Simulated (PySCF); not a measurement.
# Cl8Si8 (Si8Cl8 cubane): what the fields show

```json
{"atom": "Si", "x (Å)": "-1.6133", "y (Å)": "1.3011", "z (Å)": "0.0978"}
{"atom": "Cl", "x (Å)": "-3.1658", "y (Å)": "2.6531", "z (Å)": "0.1487"}
{"atom": "Si", "x (Å)": "-1.0777", "y (Å)": "-0.3459", "z (Å)": "1.7365"}
{"atom": "Cl", "x (Å)": "-2.0979", "y (Å)": "-0.7096", "z (Å)": "3.4882"}
{"atom": "Si", "x (Å)": "-0.6852", "y (Å)": "-1.9622", "z (Å)": "0.0159"}
{"atom": "Cl", "x (Å)": "-1.4123", "y (Å)": "-3.8887", "z (Å)": "0.0151"}
{"atom": "Si", "x (Å)": "-1.2388", "y (Å)": "-0.3122", "z (Å)": "-1.6371"}
{"atom": "Cl", "x (Å)": "-2.4818", "y (Å)": "-0.6518", "z (Å)": "-3.2446"}
{"atom": "Si", "x (Å)": "1.0498", "y (Å)": "0.3468", "z (Å)": "-1.7383"}
{"atom": "Cl", "x (Å)": "2.1728", "y (Å)": "0.6621", "z (Å)": "-3.4343"}
{"atom": "Si", "x (Å)": "0.6959", "y (Å)": "1.9439", "z (Å)": "0.0021"}
{"atom": "Cl", "x (Å)": "1.3542", "y (Å)": "3.8948", "z (Å)": "-0.0135"}
{"atom": "Si", "x (Å)": "1.2343", "y (Å)": "0.2998", "z (Å)": "1.6475"}
{"atom": "Cl", "x (Å)": "2.3848", "y (Å)": "0.5981", "z (Å)": "3.3280"}
{"atom": "Si", "x (Å)": "1.6090", "y (Å)": "-1.3061", "z (Å)": "-0.0843"}
{"atom": "Cl", "x (Å)": "3.2376", "y (Å)": "-2.5571", "z (Å)": "-0.2611"}
```

Geometry: PBE0-D3(BJ)/def2-SVP.

Level of theory: PySCF 2.14.0, PBE0/pcSseg-1, SCF density, gas phase, non-relativistic.

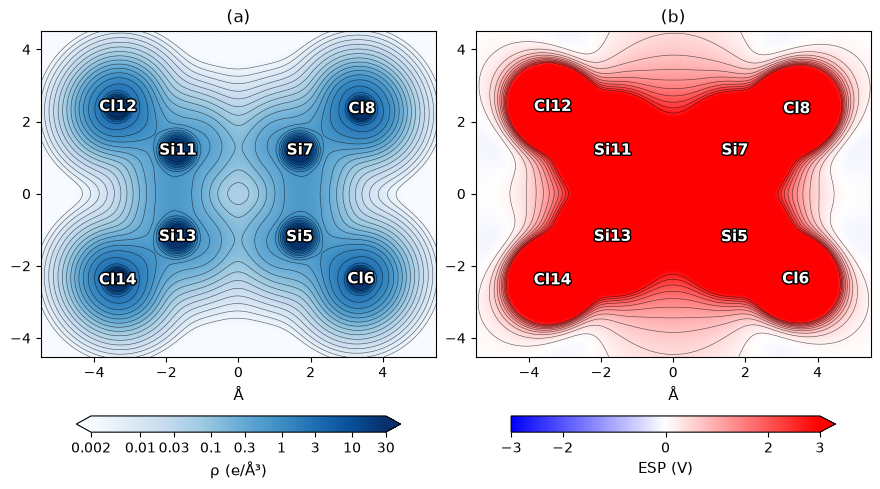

Figure 1. (a) electron density; (b) electrostatic potential on the plane of atoms Cl12, Si11 and Si13.

Read the bonding off the picture.

Answer. The plane passes through Si and Cl nuclei.
Si–Cl (2.06 Å): the density is about 0.88 e/Å³ at the midpoint.
Si–Si (2.40 Å): ρ is about 0.58 e/Å³ halfway.
The potential has no marked negative region in this plane.

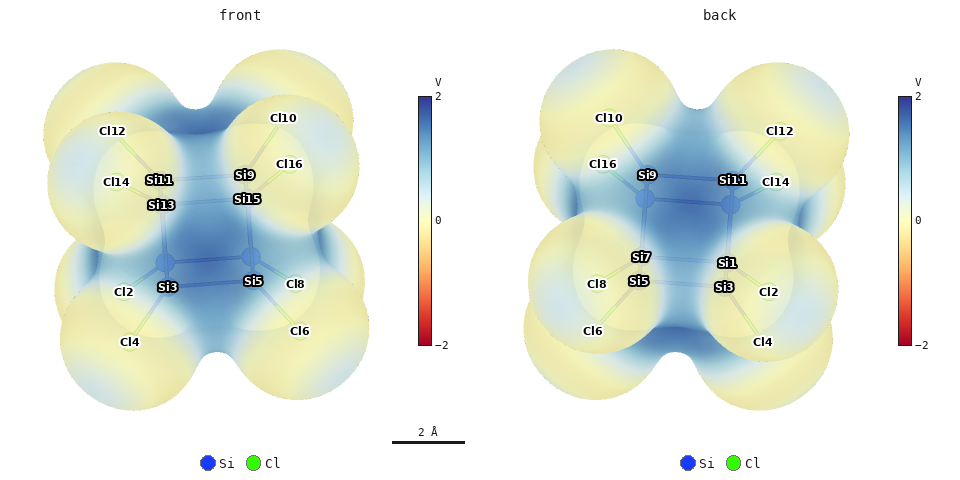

Figure 2. The molecular electrostatic potential painted on the density surface at 0.002 e/bohr³, seen from the front and from behind; red is negative and blue positive.

Where is the surface potential most negative and most positive?

Answer. The most negative region (about −0.1 V) lies over the Cl atoms, the most positive (about +1.6 V) over the Si atoms. Cl2 shows a σ-hole: about +0.4 V at the tip opposite its bond, against about 0.0 V on its flanks. Cl4 shows a σ-hole: about +0.4 V at the tip opposite its bond, against about 0.0 V on its flanks. Cl6 shows a σ-hole: about +0.4 V at the tip opposite its bond, against about 0.0 V on its flanks. Cl8 shows a σ-hole: about +0.4 V at the tip opposite its bond, against about 0.0 V on its flanks. Cl10 shows a σ-hole: about +0.4 V at the tip opposite its bond, against about 0.0 V on its flanks. Cl12 shows a σ-hole: about +0.4 V at the tip opposite its bond, against about 0.0 V on its flanks. Cl14 shows a σ-hole: about +0.4 V at the tip opposite its bond, against about 0.0 V on its flanks. Cl16 shows a σ-hole: about +0.4 V at the tip opposite its bond, against about 0.0 V on its flanks.

What dipole moment does the calculation give?

Answer. Its dipole moment is 0.03 D.

The PBE0/pcSseg-1 NMR shielding run behind this (16 atoms in its input) took 3.5 min of wall time on 2 threads of Intel Xeon Platinum 8488C, with a peak memory of 3.9 GiB. The host was shared with other jobs.
